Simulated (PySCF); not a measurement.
# C2H10O2Si3: what the fields show

The calculation's input:

```
{"job": {"kind": "uv", "xc": "wB97X-D", "basis": "def2-SVPD", "nstates": 8, "ntriplets": 3}, "charge": 0, "multiplicity": 1}
C     -1.686774    -1.606692     1.039758
Si    -0.985347     0.151876     0.857064
Si    -1.741173     1.445998    -0.897902
O      0.663316    -0.160234     0.575139
C      1.356527     0.391819    -0.396017
O      0.877808     1.179694    -1.182620
Si     3.166024    -0.237107    -0.408898
H     -1.713446    -2.133011     0.088481
H     -1.098243    -2.205234     1.730238
H     -2.702598    -1.565962     1.419109
H     -0.860330     0.743731     2.199038
H     -3.206296     1.576434    -0.737633
H     -1.227244     2.812656    -0.885982
H     -1.561243     0.821114    -2.209573
H      3.109304    -1.652131    -0.777067
H      3.672254    -0.092465     0.954286
H      3.930464     0.541544    -1.377330
```

Command:

```sh
OMP_NUM_THREADS=1 python probes_run.py task.json out
```

Geometry: GFN2-xTB.

All numbers below come from wB97X-D/def2-SVPD, SCF density, gas phase in PySCF 2.14.0.

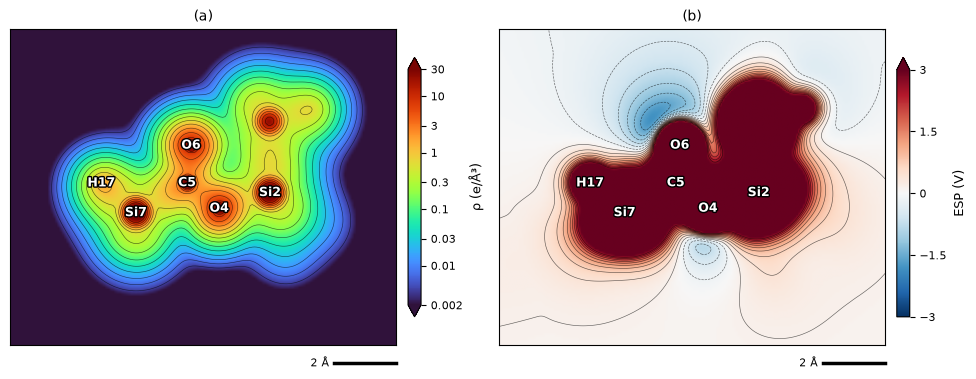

Figure 1. (a) total electron density; (b) electrostatic potential on the plane of atoms O4, C5 and O6.

### Read the bonding off the picture.

Atoms in the plane: Si, O, C and H.
C–O (1.21 Å): ρ at the midpoint is about 3.3 e/Å³.
Si–O (1.70 Å): ρ at the midpoint is about 0.98 e/Å³.
C–Si (1.92 Å): ρ at the midpoint is about 0.94 e/Å³.
C–O (1.31 Å): the density is about 2.6 e/Å³ at the midpoint.
Si–H (1.46 Å): ρ is about 0.81 e/Å³ halfway.
In this plane, outside the dense part of the molecule, the potential is most negative (−1.8 V) near O6.

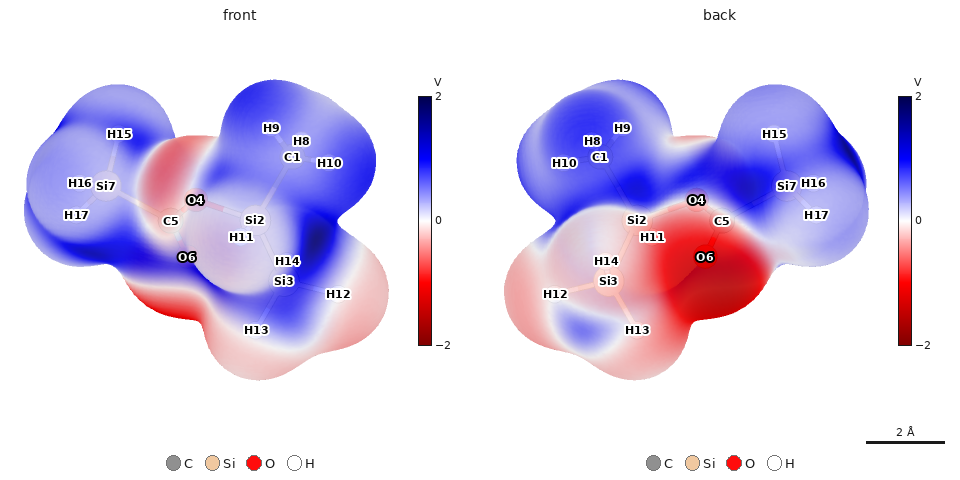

Figure 2. The electrostatic potential painted on the density surface at 0.002 e/bohr³, seen from the front and from behind; the colour scale runs from red (negative) to blue (positive).

### Which sites attract a positive test charge, and which a negative one?

A positive charge is drawn to the negative regions and a negative charge to the positive ones. The most negative region (about −1.4 V) lies over O6, the most positive (about +1.5 V) over Si2 and Si7. O6 is a likely acceptor of a hydrogen bond.

Run time: the TDDFT wB97X-D/def2-SVPD run behind this (17 atoms in its input) took 67 s of wall time on one thread of Arm Neoverse V2, with a peak memory of 1.1 GiB. The host was shared, so the time is rough.
